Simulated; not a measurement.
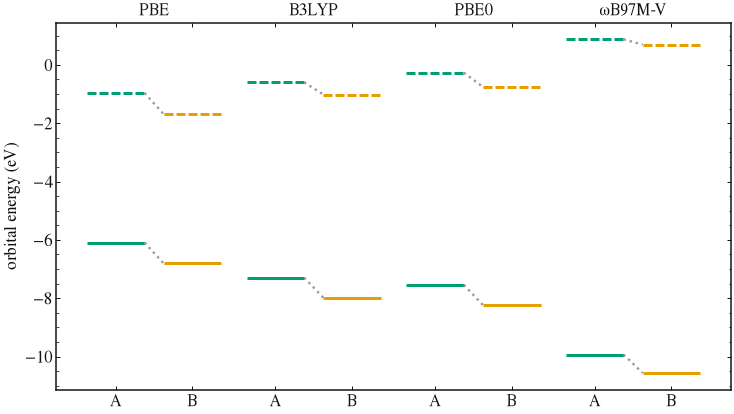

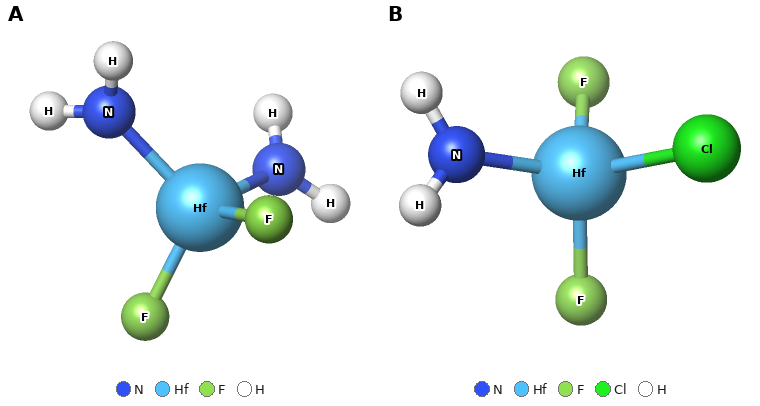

One change: A, HfN₂H₄F₂ (SMILES [NH2][Hf]([NH2])([F])[F]), becomes B, HfNH₂ClF₂ (SMILES [NH2][Hf]([F])([F])[Cl]). NH₂ on Hf is replaced by Cl. HOMO (solid) and LUMO (dashed) computed in def2-TZVPP at PBE0-D4/def2-TZVP geometries, both minima by their frequencies, gas phase. Empty levels above zero depend strongly on the basis.

> What does the change do to HOMO and LUMO?

PBE: the HOMO falls by 0.72 eV, the LUMO falls by 0.73 eV, and the separation goes from 5.13 to 5.12 eV. B3LYP: the HOMO falls by 0.69 eV, the LUMO falls by 0.42 eV, and the separation goes from 6.70 to 6.97 eV. PBE0: the HOMO falls by 0.70 eV, the LUMO falls by 0.49 eV, and the separation goes from 7.27 to 7.48 eV. ωB97M-V: the HOMO falls by 0.63 eV, the LUMO falls by 0.18 eV, and the separation goes from 10.81 to 11.26 eV.

> Do the functionals agree on the effect?

They agree on the direction for both levels; the HOMO shift lies between −0.72 and −0.63 eV and the LUMO shift between −0.73 and −0.18 eV, while the separations themselves differ by up to 6.1 eV between functionals.

Caveats: core potentials past krypton; spin-orbit coupling is left out, and with Hf it can shift these values.
